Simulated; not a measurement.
# Geometry relaxation, with input and output: Si2NH6F

Si2NH6F, computed with r2SCAN/def2-SVP, RKS.

The geometry comes from this level: PBE0-D4/def2-TZVP. Figures and captions count atoms from 1; the log counts them from 0 in places.

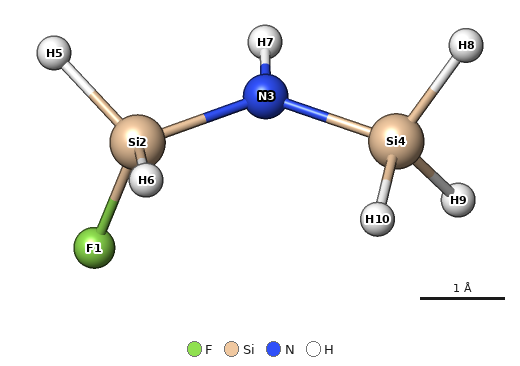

The structure as given in the input (ball-and-stick view, seen at a tilt; atoms are numbered from 1 in the order of the input). Bond lengths as drawn: F–Si 1.60 Å, H–N 1.01 Å, H–Si 1.48 to 1.49 Å and N–Si 1.71 to 1.73 Å.

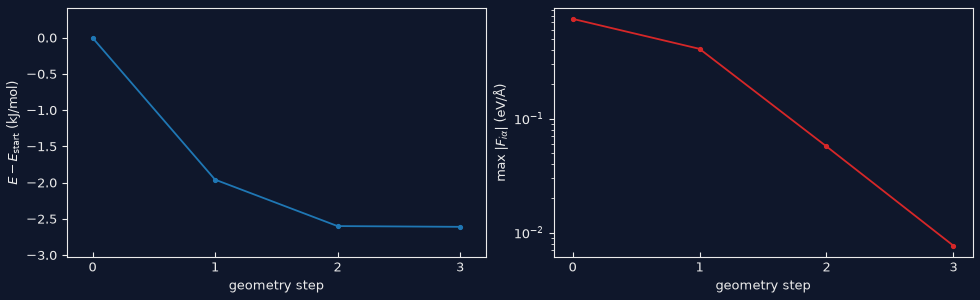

Progress of the relaxation, step by step (the first geometry is step 0 here and step 1 in the log).

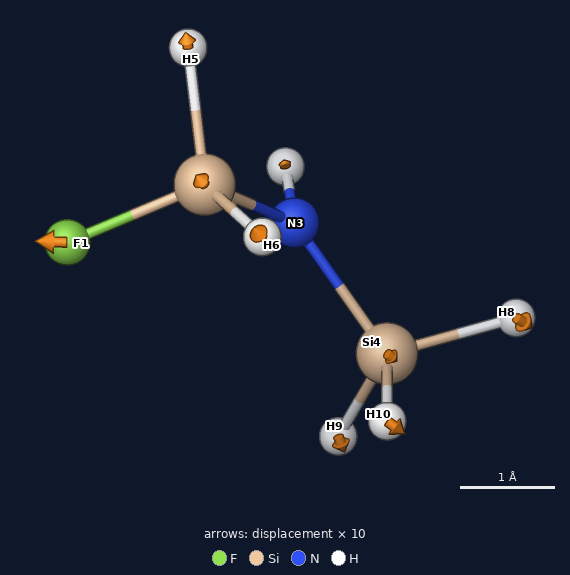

The starting structure with the displacements as orange arrows, magnified 10 times (ball-and-stick view, seen at a tilt). The two geometries are laid on each other by the best rigid fit. The atom that moves furthest after the best rigid fit is F1 (0.036 Å). By element the largest moves are F 0.036 Å, H 0.027 Å, Si 0.020 Å, N 0.007 Å. Among the contacts that change: F1–Si2 1.602 → 1.630 Å, N3–Si4 1.733 → 1.750 Å, Si2–N3 1.706 → 1.723 Å, N3–H7 1.011 → 1.020 Å. Over 3 geometry steps the energy falls by 2.61 kJ/mol. The largest force component goes from 0.75 to 0.0077 eV/Å. (Atoms are counted from 1 in the order of the input.)

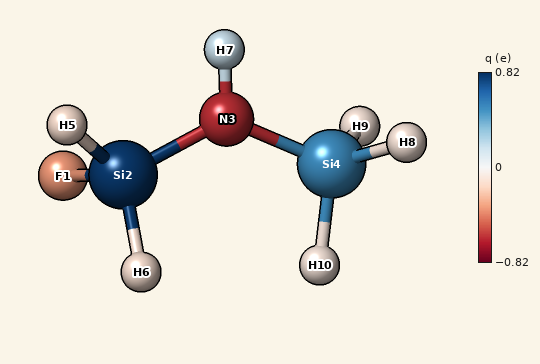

Mulliken charges, as the colour of each atom (ball-and-stick view, seen at a tilt; atoms are numbered from 1 in the order of the input). By element: F −0.35, Si +0.51 to +0.78, N −0.60 and H −0.12 to +0.18 e.

These pictures come from the run below.

Input file
```yaml
crystal:
  periodic: [false, false, false]
  atoms:
    - {symbol: F, position_ang: [-1.561500, 0.994300, -1.776700]}
    - {symbol: Si, position_ang: [-0.375000, 1.301800, -0.745900]}
    - {symbol: N, position_ang: [0.514800, -0.094800, -0.335900]}
    - {symbol: Si, position_ang: [0.194800, -1.236100, 0.928700]}
    - {symbol: H, position_ang: [0.517200, 2.267200, -1.426700]}
    - {symbol: H, position_ang: [-1.010100, 1.839400, 0.475900]}
    - {symbol: H, position_ang: [1.264300, -0.336200, -0.970000]}
    - {symbol: H, position_ang: [1.391500, -1.422100, 1.791600]}
    - {symbol: H, position_ang: [-0.186300, -2.569800, 0.392000]}
    - {symbol: H, position_ang: [-0.924400, -0.683300, 1.730300]}
basis:
  gaussian:
    orbitals: def2-SVP
hamiltonian:
  xc: r2scan
relax: {}
```

Launch command:
```bash
dft run job.yaml --threads 1 --pin off --max-ram 3480MiB --events-out events.jsonl --progress --plain --runs-dir runs
```

What the program printed
```
The last accepted step is kept in runs//last_step.txt (removed where the run ends without a failure and the disk answers)
Functional definition: r2SCAN
  name "r2SCAN"
  parameter k0 = 0.174
  parameter k1 = 0.065
  parameter a1 = 4.9479
  exchange = r2scan_x(k0 = k0, k1 = k1, a1 = a1)
  correlation = r2scan_c
1060 factors; their error is unknown
mean field evaluation 1: about -20044.1501 eV, gradient 6.0e1 eV
mean field evaluation 2: about -20028.7533 eV, gradient 9.8e1 eV
mean field evaluation 4: about -20050.7760 eV, gradient 6.3e0 eV
mean field evaluation 8: about -20050.8402 eV, gradient 3.6e-2 eV
mean field evaluation 16: about -20050.7577 eV, gradient 1.2e-5 eV
mean field -20050.75771438 eV, -736.8517551118 hartree, gradient 1.2e-5 eV, S^2 0.000000; 0 other end points of the search recorded, 0 dependent functions left out
the calculation of the forces begins
reference -20050.75772475 eV, -736.8517554929 hartree; 25, 25 occupied and 69, 69 virtual orbitals, 1060 factors
relax step   1: F+E_penalty+E_count = -20050.75771438 eV  Δ(F+E_penalty+E_count) = +0.000e0 eV  max|allowed force component| = 7.499e-1 eV/Å  Δτ_max = 0.0000 Å  (26 SCF iters, accepted)
these checks for a lower state are left out or cut short: starts, cluster_reference, orbital_swaps, neighbouring_geometries, increment
1060 factors; their error is unknown
mean field -20050.77800649 eV, -736.8525008330 hartree, gradient 1.3e-5 eV, S^2 0.000000; 0 other end points of the search recorded, 0 dependent functions left out
the calculation of the forces begins
reference -20050.77801687 eV, -736.8525012144 hartree; 25, 25 occupied and 69, 69 virtual orbitals, 1060 factors
relax step   2: F+E_penalty+E_count = -20050.77800649 eV  Δ(F+E_penalty+E_count) = -2.029e-2 eV  max|allowed force component| = 4.090e-1 eV/Å  Δτ_max = 0.0191 Å  (29 SCF iters, accepted)
these checks for a lower state are left out or cut short: starts, cluster_reference, orbital_swaps, neighbouring_geometries, increment
1060 factors; their error is unknown
mean field -20050.78465484 eV, -736.8527451556 hartree, gradient 1.4e-5 eV, S^2 0.000000; 0 other end points of the search recorded, 0 dependent functions left out
the calculation of the forces begins
reference -20050.78466522 eV, -736.8527455369 hartree; 25, 25 occupied and 69, 69 virtual orbitals, 1060 factors
relax step   3: F+E_penalty+E_count = -20050.78465484 eV  Δ(F+E_penalty+E_count) = -6.648e-3 eV  max|allowed force component| = 5.698e-2 eV/Å  Δτ_max = 0.0154 Å  (29 SCF iters, accepted)
these checks for a lower state are left out or cut short: starts, cluster_reference, orbital_swaps, neighbouring_geometries, increment
1060 factors; their error is unknown
mean field evaluation 32: about -20050.8690 eV, gradient 2.2e-1 eV
mean field -20050.78476178 eV, -736.8527490853 hartree, gradient 1.4e-5 eV, S^2 0.000000; 0 other end points of the search recorded, 0 dependent functions left out
the calculation of the forces begins
reference -20050.78477215 eV, -736.8527494665 hartree; 25, 25 occupied and 69, 69 virtual orbitals, 1060 factors
relax step   4: F+E_penalty+E_count = -20050.78476178 eV  Δ(F+E_penalty+E_count) = -1.069e-4 eV  max|allowed force component| = 7.662e-3 eV/Å  Δτ_max = 0.0033 Å  (22 SCF iters, accepted)
1060 factors; their error is unknown
mean field -20050.78476178 eV, -736.8527490853 hartree, gradient 1.4e-5 eV, S^2 0.000000; 1 other end points of the search recorded, 0 dependent functions left out
the calculation of the forces begins
reference -20050.78477215 eV, -736.8527494665 hartree; 25, 25 occupied and 69, 69 virtual orbitals, 1060 factors
Total energy: -20050.78477215 eV, -736.8527494665 hartree
Atom 0 at    -1.580470     0.999410    -1.806511 Å, force    -0.000145    -0.000481    -0.001787 eV/Å
Atom 1 at    -0.379162     1.319588    -0.752767 Å, force     0.007662    -0.005218     0.002569 eV/Å
Atom 2 at     0.518600    -0.089626    -0.333329 Å, force    -0.003693     0.004566     0.003747 eV/Å
Atom 3 at     0.199381    -1.249238     0.938089 Å, force    -0.001058    -0.002369     0.001994 eV/Å
Atom 4 at     0.523999     2.284146    -1.432712 Å, force    -0.001509     0.000357    -0.000365 eV/Å
Atom 5 at    -1.018418     1.860691     0.472106 Å, force    -0.002103    -0.000306    -0.001778 eV/Å
Atom 6 at     1.270952    -0.334720    -0.976485 Å, force    -0.001022     0.000510    -0.001040 eV/Å
Atom 7 at     1.401945    -1.443834     1.804001 Å, force     0.000196    -0.000179    -0.002339 eV/Å
Atom 8 at    -0.190022    -2.588831     0.400639 Å, force    -0.000373     0.001649    -0.001985 eV/Å
Atom 9 at    -0.921505    -0.697186     1.750269 Å, force     0.002045     0.001471     0.000983 eV/Å
Dipole moment:     0.353011    -0.062274     0.078891 e Å
```

Trajectory as extended XYZ (Å, eV, eV/Å), 4 frames, from step=1 to step=4
```
10
Properties=species:S:1:pos:R:3:forces:R:3 step=1 energy=-20050.75771
F    -1.5615    0.9943   -1.7767   -0.7499  -0.2126  -0.6573
Si   -0.3750    1.3018   -0.7459    0.4077   0.5205   0.4279
N     0.5148   -0.0948   -0.3359    0.0440   0.0028   0.0430
Si    0.1948   -1.2361    0.9287   -0.0209  -0.2061   0.2000
H     0.5172    2.2672   -1.4267    0.0967   0.0817  -0.0339
H    -1.0101    1.8394    0.4759   -0.0290   0.0519   0.1122
H     1.2643   -0.3362   -0.9700    0.2888  -0.0957  -0.2422
H     1.3915   -1.4221    1.7916    0.1026  -0.0364   0.1008
H    -0.1863   -2.5698    0.3920   -0.0453  -0.1403  -0.0269
H    -0.9244   -0.6833    1.7303   -0.0947   0.0342   0.0764
10
Properties=species:S:1:pos:R:3:forces:R:3 step=2 energy=-20050.77801
F    -1.5728    0.9976   -1.7917   -0.4090  -0.1157  -0.3600
Si   -0.3795    1.3105   -0.7520    0.2778   0.3171   0.2850
N     0.5158   -0.0919   -0.3375    0.0922  -0.0425  -0.0212
Si    0.1986   -1.2423    0.9316   -0.0356  -0.1374   0.1405
H     0.5210    2.2784   -1.4293    0.0176   0.0092  -0.0120
H    -1.0118    1.8527    0.4752   -0.0127   0.0045   0.0183
H     1.2703   -0.3338   -0.9759    0.0678  -0.0231  -0.0619
H     1.3958   -1.4350    1.8027    0.0309   0.0001   0.0120
H    -0.1882   -2.5833    0.4003   -0.0066  -0.0286  -0.0169
H    -0.9240   -0.6925    1.7399   -0.0223   0.0165   0.0162
10
Properties=species:S:1:pos:R:3:forces:R:3 step=3 energy=-20050.78465
F    -1.5811    0.9996   -1.8046   -0.0354  -0.0082  -0.0321
Si   -0.3799    1.3189   -0.7529    0.0570   0.0073   0.0424
N     0.5180   -0.0906   -0.3339    0.0032   0.0177  -0.0209
Si    0.1986   -1.2491    0.9373   -0.0001  -0.0129   0.0168
H     0.5245    2.2834   -1.4324   -0.0094  -0.0045   0.0002
H    -1.0164    1.8601    0.4738   -0.0038  -0.0021  -0.0106
H     1.2717   -0.3352   -0.9760   -0.0102   0.0043   0.0039
H     1.4015   -1.4411    1.8039   -0.0059  -0.0031  -0.0021
H    -0.1885   -2.5899    0.4002   -0.0014   0.0082   0.0037
H    -0.9232   -0.6955    1.7480    0.0060  -0.0068  -0.0013
10
Properties=species:S:1:pos:R:3:forces:R:3 step=4 energy=-20050.78476
F    -1.5805    0.9994   -1.8065   -0.0001  -0.0005  -0.0018
Si   -0.3792    1.3196   -0.7528    0.0077  -0.0052   0.0026
N     0.5186   -0.0896   -0.3333   -0.0037   0.0046   0.0037
Si    0.1994   -1.2492    0.9381   -0.0011  -0.0024   0.0020
H     0.5240    2.2841   -1.4327   -0.0015   0.0004  -0.0004
H    -1.0184    1.8607    0.4721   -0.0021  -0.0003  -0.0018
H     1.2710   -0.3347   -0.9765   -0.0010   0.0005  -0.0010
H     1.4019   -1.4438    1.8040    0.0002  -0.0002  -0.0023
H    -0.1900   -2.5888    0.4006   -0.0004   0.0016  -0.0020
H    -0.9215   -0.6972    1.7503    0.0020   0.0015   0.0010
```

Summary

| quantity | value |
| --- | --- |
| outcome | converged |
| total energy | −736.852749 hartree |
| basis functions | 94 |
| largest force | 0.010 eV/Å |
| SCF solution under orbital rotations | stable |
| dipole moment | 1.76 D |
| hardware | 1 thread of Intel Xeon @ 2.90GHz (Ice Lake), 32 GiB of memory available, shared host |
| wall time | 20 s |
| peak memory | 0.16 GiB |
